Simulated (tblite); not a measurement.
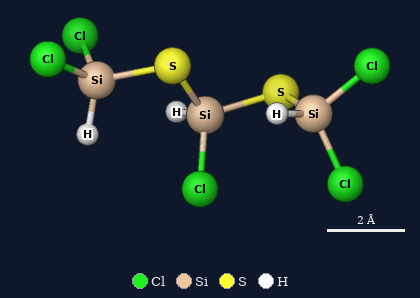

*The structure as given in the input (ball-and-stick view, seen at a tilt).*

Bond lengths as drawn: Cl–Si 2.02 to 2.04 Å, H–Si 1.48 to 1.49 Å and S–Si 2.10 to 2.13 Å.

**Run report: Si$_{3}$H$_{3}$S$_{2}$Cl$_{5}$, geometry relaxation**

System: Si$_{3}$H$_{3}$S$_{2}$Cl$_{5}$, SMILES Cl[SiH](Cl)S[SiH](Cl)S[SiH](Cl)Cl.
Method: GFN2-xTB geometry optimisation, gas phase (tblite 0.8.0).

### Output
```
step      E/eV     max force
  0    -987.12249    1.558
  1    -987.23332    0.928
  2    -987.29143    0.432
  3    -987.30134    0.408
  4    -987.33244    0.345
  5    -987.34398    0.283
  6    -987.35445    0.191
  7    -987.35861    0.153
  8    -987.36146    0.146
  9    -987.36358    0.128
 10    -987.36637    0.150
 11    -987.37017    0.232
 12    -987.37548    0.272
 13    -987.38141    0.252
 14    -987.38663    0.209
 15    -987.38984    0.121
 16    -987.39181    0.135
 17    -987.39404    0.171
 18    -987.39692    0.216
 19    -987.40074    0.206
 20    -987.40486    0.187
 21    -987.40770    0.136
 22    -987.40913    0.090
 23    -987.40996    0.090
 24    -987.41070    0.078
 25    -987.41171    0.120
 26    -987.41301    0.149
 27    -987.41447    0.138
 28    -987.41581    0.094
 29    -987.41678    0.066
 30    -987.41734    0.049
 31    -987.41777    0.072
 32    -987.41827    0.081
 33    -987.41889    0.070
 34    -987.41960    0.068
 35    -987.42022    0.061
 36    -987.42066    0.050
 37    -987.42107    0.057
 38    -987.42167    0.103
 39    -987.42274    0.148
 40    -987.42462    0.176
 41    -987.42725    0.175
 42    -987.42988    0.168
 43    -987.43179    0.095
 44    -987.43307    0.086
 45    -987.43458    0.106
 46    -987.43728    0.219
 47    -987.44168    0.335
 48    -987.44639    0.321
 49    -987.44696    0.260
 50    -987.45172    0.095
 51    -987.45284    0.062
 52    -987.45358    0.059
 53    -987.45494    0.081
 54    -987.45600    0.089
 55    -987.45761    0.073
 56    -987.45874    0.064
 57    -987.45962    0.066
 58    -987.46033    0.068
 59    -987.46109    0.068
 60    -987.46171    0.053
 61    -987.46209    0.050
 62    -987.46231    0.049
 63    -987.46253    0.042
 64    -987.46285    0.056
 65    -987.46331    0.083
 66    -987.46398    0.099
 67    -987.46480    0.109
 68    -987.46549    0.078
 69    -987.46592    0.042
 70    -987.46620    0.044
 71    -987.46654    0.064
 72    -987.46703    0.072
 73    -987.46785    0.076
 74    -987.46888    0.075
 75    -987.46981    0.053
 76    -987.47048    0.059
 77    -987.47058    0.085
 78    -987.47149    0.063
 79    -987.47201    0.048
 80    -987.47330    0.072
 81    -987.47381    0.083
 82    -987.47529    0.098
 83    -987.47688    0.125
 84    -987.47901    0.125
 85    -987.48064    0.079
 86    -987.48197    0.098
 87    -987.48341    0.099
 88    -987.48509    0.084
 89    -987.48748    0.162
 90    -987.48910    0.099
 91    -987.49110    0.088
 92    -987.49357    0.163
 93    -987.49485    0.139
 94    -987.49754    0.142
 95    -987.50114    0.162
 96    -987.50242    0.105
 97    -987.50391    0.099
 98    -987.50486    0.062
 99    -987.50562    0.099
100    -987.50620    0.096
101    -987.50704    0.071
102    -987.50784    0.049
103    -987.50807    0.042
104    -987.50827    0.048
105    -987.50847    0.039
106    -987.50847    0.039
107    -987.50858    0.031
108    -987.50880    0.028
109    -987.50888    0.028
110    -987.50914    0.035
111    -987.50932    0.037
112    -987.50949    0.033
113    -987.50960    0.038
114    -987.50972    0.039
115    -987.50990    0.039
116    -987.51017    0.050
117    -987.51049    0.047
118    -987.51074    0.033
119    -987.51089    0.028
120    -987.51099    0.031
121    -987.51109    0.032
122    -987.51121    0.035
123    -987.51134    0.045
124    -987.51148    0.038
125    -987.51160    0.028
126    -987.51167    0.022
127    -987.51170    0.016
128    -987.51173    0.016
129    -987.51178    0.020
130    -987.51185    0.027
131    -987.51193    0.026
132    -987.51199    0.016
133    -987.51201    0.011
134    -987.51203    0.010
135    -987.51204    0.013
136    -987.51206    0.015
137    -987.51208    0.014
138    -987.51211    0.016
139    -987.51215    0.017
140    -987.51217    0.014
141    -987.51220    0.012
142    -987.51221    0.010
143    -987.51223    0.014
144    -987.51227    0.019
145    -987.51233    0.023
146    -987.51242    0.026
147    -987.51251    0.025
148    -987.51257    0.017
149    -987.51261    0.017
150    -987.51264    0.019
151    -987.51270    0.024
152    -987.51277    0.024
153    -987.51283    0.020
154    -987.51287    0.012
155    -987.51289    0.010
156    -987.51290    0.008
157    -987.51291    0.009
158    -987.51292    0.011
159    -987.51294    0.013
160    -987.51296    0.015
161    -987.51299    0.013
162    -987.51300    0.007
163    -987.51301    0.006
164    -987.51301    0.005
165    -987.51302    0.009
166    -987.51304    0.013
167    -987.51305    0.011
168    -987.51307    0.006
169    -987.51307    0.006
170    -987.51308    0.007
171    -987.51308    0.010
172    -987.51310    0.013
173    -987.51312    0.013
174    -987.51314    0.008
175    -987.51314    0.005
176    -987.51315    0.005
177    -987.51315    0.004
178    -987.51316    0.007
179    -987.51317    0.010
180    -987.51319    0.013
181    -987.51320    0.010
182    -987.51321    0.006
183    -987.51321    0.007
184    -987.51322    0.007
185    -987.51323    0.007
186    -987.51324    0.010
187    -987.51326    0.010
188    -987.51328    0.007
189    -987.51328    0.005
190    -987.51329    0.005
191    -987.51329    0.006
192    -987.51329    0.007
193    -987.51330    0.008
194    -987.51331    0.010
195    -987.51332    0.011
196    -987.51334    0.012
197    -987.51335    0.011
198    -987.51336    0.009
199    -987.51337    0.011
200    -987.51339    0.011
201    -987.51340    0.011
202    -987.51341    0.008
203    -987.51342    0.005
204    -987.51342    0.004
205    -987.51342    0.004
206    -987.51343    0.004
207    -987.51343    0.005
208    -987.51343    0.004
209    -987.51343    0.002
```

### Trajectory as extended XYZ (Å, eV, eV/Å), 8 of the 12 frames kept, from step=0 to step=209
```
13
Properties=species:S:1:pos:R:3:forces:R:3 step=0 energy=-987.12249
Cl   -4.1093   -0.6775    1.7900    0.4660   0.0960  -0.4040
Si   -2.8855   -0.1416    0.2453   -1.4100  -0.3910   0.1120
Cl   -3.7329    1.4881   -0.6027    0.2270  -0.2410   0.0150
S    -0.9739    0.3679    1.0310   -0.0110   0.0080   0.6230
Si    0.0077    0.1352   -0.8154   -0.2570  -0.3970  -1.4780
Cl    0.3678   -1.8322   -1.2189   -0.0420   0.3770   0.1440
S     1.7588    1.3287   -0.8725   -0.0950   0.3140  -0.2120
Si    2.9027    0.1986    0.5178    1.0100  -0.6220   1.0100
Cl    4.1608    1.4388    1.5301   -0.4150  -0.2080  -0.2470
Cl    4.1122   -1.0943   -0.4962   -0.3770   0.2130   0.1500
H    -2.8330   -1.2633   -0.7201    0.0880   0.4630   0.4040
H    -0.8672    0.6195   -1.9117    0.4950  -0.0500   0.4200
H     2.0875   -0.5673    1.5055    0.3210   0.4390  -0.5370
13
Properties=species:S:1:pos:R:3:forces:R:3 step=38 energy=-987.42167
Cl   -4.0830   -0.5728    1.9932   -0.0230   0.0060   0.0180
Si   -3.1014   -0.2071    0.3000    0.1020  -0.0120   0.0060
Cl   -3.8631    1.3709   -0.6742    0.0030   0.0320  -0.0150
S    -1.0490    0.1833    0.8664   -0.0030  -0.0200  -0.0050
Si    0.0312    0.1474   -1.0042   -0.0350   0.0400  -0.0210
Cl    0.3689   -1.7593   -1.5374    0.0020   0.0190   0.0050
S     1.8269    1.2905   -0.7614   -0.0330  -0.0420  -0.0010
Si    3.0594    0.1791    0.6454    0.0170  -0.0160   0.0110
Cl    4.2888    1.5073    1.4844    0.0030   0.0240   0.0030
Cl    4.1198   -1.1982   -0.3592   -0.0500  -0.0090  -0.0020
H    -3.1086   -1.3534   -0.5846    0.0040  -0.0510  -0.0030
H    -0.7065    0.8648   -2.0223    0.0390   0.0090   0.0290
H     2.2122   -0.4520    1.6362   -0.0250   0.0180  -0.0240
13
Properties=species:S:1:pos:R:3:forces:R:3 step=57 energy=-987.45962
Cl   -3.9866   -0.3581    2.0559    0.0190  -0.0040  -0.0240
Si   -2.9800   -0.3562    0.3323    0.0050  -0.0430   0.0500
Cl   -3.6214    1.1241   -0.8667   -0.0150  -0.0140  -0.0080
S    -0.9012   -0.0736    0.8307   -0.0250   0.0440  -0.0350
Si    0.0338    0.2647   -1.0943   -0.0300  -0.0130   0.0010
Cl    0.2871   -1.5098   -1.9953    0.0100   0.0280  -0.0030
S     1.8537    1.3369   -0.7687    0.0020  -0.0140   0.0090
Si    2.9589    0.2011    0.7221    0.0220  -0.0170   0.0010
Cl    4.3897    1.4395    1.3562    0.0070  -0.0240   0.0040
Cl    3.7477   -1.4310   -0.1415   -0.0210   0.0160   0.0050
H    -3.0973   -1.6316   -0.3488   -0.0080   0.0250  -0.0050
H    -0.7523    1.1802   -1.8923    0.0370  -0.0230   0.0320
H     2.0635   -0.1857    1.7925   -0.0050   0.0370  -0.0270
13
Properties=species:S:1:pos:R:3:forces:R:3 step=95 energy=-987.50114
Cl   -3.8495   -0.4688    2.0288    0.0120   0.0120  -0.0060
Si   -2.7791   -0.5925    0.3514    0.0500  -0.0700  -0.0270
Cl   -3.6818    0.3619   -1.1695    0.0080   0.0380  -0.0160
S    -0.8554    0.3048    0.7701   -0.0950  -0.0250  -0.0310
Si    0.0539    0.6509   -1.1610   -0.1250  -0.0470   0.0330
Cl    0.1098   -1.0434   -2.2278   -0.0180  -0.0250  -0.0030
S     1.9963    1.4513   -0.7750    0.0700   0.0510  -0.0720
Si    2.7984    0.1832    0.7844    0.1230  -0.0410   0.0970
Cl    4.7099    0.7361    0.9903   -0.0460  -0.0530  -0.0290
Cl    2.6348   -1.7595    0.2904    0.0290   0.0750  -0.0010
H    -2.5613   -1.9754   -0.0332    0.0280   0.0450   0.0290
H    -0.6375    1.7049   -1.8647   -0.0150   0.0360   0.0050
H     2.0573    0.4470    1.9981   -0.0190   0.0030   0.0210
13
Properties=species:S:1:pos:R:3:forces:R:3 step=114 energy=-987.50972
Cl   -3.8564   -0.5364    1.9955   -0.0030   0.0010  -0.0050
Si   -2.7549   -0.6123    0.3359    0.0150   0.0010  -0.0030
Cl   -3.6826    0.2877   -1.2035    0.0020   0.0010  -0.0090
S    -0.9067    0.4162    0.7788   -0.0100  -0.0040   0.0210
Si    0.0347    0.6961   -1.1432   -0.0110   0.0030  -0.0070
Cl    0.0383   -1.0234   -2.1750   -0.0030  -0.0050  -0.0070
S     2.0113    1.4465   -0.7846   -0.0290  -0.0220  -0.0130
Si    2.7960    0.1814    0.7949    0.0250  -0.0120   0.0180
Cl    4.7394    0.6191    0.9262    0.0000  -0.0050  -0.0030
Cl    2.5328   -1.7568    0.3318    0.0060   0.0240   0.0130
H    -2.4257   -1.9773   -0.0209    0.0000  -0.0010   0.0010
H    -0.6247    1.7549   -1.8729    0.0050   0.0200   0.0080
H     2.0938    0.5048    2.0193    0.0030   0.0000  -0.0140
13
Properties=species:S:1:pos:R:3:forces:R:3 step=152 energy=-987.51277
Cl   -3.9025   -0.5122    1.9472   -0.0080  -0.0010   0.0180
Si   -2.7458   -0.6334    0.3294   -0.0070  -0.0140  -0.0180
Cl   -3.6148    0.2581   -1.2507   -0.0010  -0.0030  -0.0070
S    -0.8939    0.3678    0.8040    0.0150   0.0080  -0.0050
Si    0.0157    0.7008   -1.1280    0.0050   0.0180   0.0100
Cl   -0.0275   -0.9814   -2.2172    0.0010  -0.0020  -0.0020
S     2.0118    1.4124   -0.8072   -0.0080  -0.0080   0.0050
Si    2.8127    0.1875    0.7973   -0.0040  -0.0090   0.0050
Cl    4.7631    0.6048    0.8724    0.0000  -0.0070   0.0000
Cl    2.5112   -1.7593    0.4039    0.0030   0.0180   0.0020
H    -2.4304   -2.0094    0.0023   -0.0030   0.0050   0.0030
H    -0.6412    1.8036   -1.7937    0.0010  -0.0070   0.0010
H     2.1372    0.5612    2.0225    0.0060   0.0010  -0.0130
13
Properties=species:S:1:pos:R:3:forces:R:3 step=171 energy=-987.51308
Cl   -3.9100   -0.4998    1.9407   -0.0030  -0.0010   0.0040
Si   -2.7474   -0.6437    0.3280    0.0000   0.0000  -0.0100
Cl   -3.6026    0.2349   -1.2674    0.0000  -0.0030   0.0020
S    -0.8925    0.3546    0.8043   -0.0010   0.0000   0.0020
Si    0.0155    0.7088   -1.1240    0.0040   0.0050   0.0050
Cl   -0.0225   -0.9641   -2.2278    0.0000  -0.0030  -0.0030
S     2.0111    1.4212   -0.8008   -0.0030  -0.0020  -0.0010
Si    2.8160    0.1912    0.7977   -0.0070  -0.0030  -0.0010
Cl    4.7731    0.5778    0.8552    0.0020   0.0010  -0.0030
Cl    2.4867   -1.7523    0.4148   -0.0010   0.0030   0.0010
H    -2.4399   -2.0249    0.0159    0.0030   0.0040   0.0030
H    -0.6477    1.8138   -1.7791    0.0040   0.0010  -0.0010
H     2.1558    0.5831    2.0248    0.0020  -0.0020   0.0030
13
Properties=species:S:1:pos:R:3:forces:R:3 step=209 energy=-987.51343
Cl   -3.9251   -0.5095    1.9225    0.0010   0.0000   0.0010
Si   -2.7390   -0.6524    0.3266   -0.0010  -0.0020  -0.0010
Cl   -3.5961    0.1768   -1.2934    0.0000   0.0000   0.0000
S    -0.9126    0.3962    0.8069    0.0020   0.0010  -0.0010
Si    0.0111    0.7335   -1.1167   -0.0020   0.0000   0.0000
Cl   -0.0260   -0.9441   -2.2141    0.0000   0.0000  -0.0010
S     2.0080    1.4375   -0.7841    0.0010   0.0010  -0.0010
Si    2.8123    0.1867    0.7975   -0.0010  -0.0010   0.0010
Cl    4.7792    0.5260    0.8152    0.0000   0.0000   0.0010
Cl    2.4301   -1.7487    0.4225   -0.0010  -0.0010   0.0000
H    -2.3929   -2.0308    0.0448    0.0010   0.0000   0.0010
H    -0.6396    1.8386   -1.7840    0.0000   0.0000   0.0000
H     2.1861    0.5907    2.0386    0.0000   0.0000   0.0000
```

This output came from the following input.

### Input file
```
{"job": {"xc": "GFN2-xTB", "basis": "xTB", "kind": "relax"}, "charge": 0, "multiplicity": 1}
Cl    -4.109300    -0.677500     1.790000
Si    -2.885500    -0.141600     0.245300
Cl    -3.732900     1.488100    -0.602700
S     -0.973900     0.367900     1.031000
Si     0.007700     0.135200    -0.815400
Cl     0.367800    -1.832200    -1.218900
S      1.758800     1.328700    -0.872500
Si     2.902700     0.198600     0.517800
Cl     4.160800     1.438800     1.530100
Cl     4.112200    -1.094300    -0.496200
H     -2.833000    -1.263300    -0.720100
H     -0.867200     0.619500    -1.911700
H      2.087500    -0.567300     1.505500
```

The first line tells a small driver script what to run in tblite; the rest is the geometry in Å.

Launch command:
```bash
OMP_NUM_THREADS=1 python <driver script> task.json out
```

### Key numbers

```csv
quantity,value
outcome,converged
total energy,−987.5134 eV
hardware,"1 CPU thread, shared host"
wall time,4.3 s
peak memory,0.2 GiB
```

Hardware used: one thread of Arm Neoverse V1. The machine was shared with other jobs.
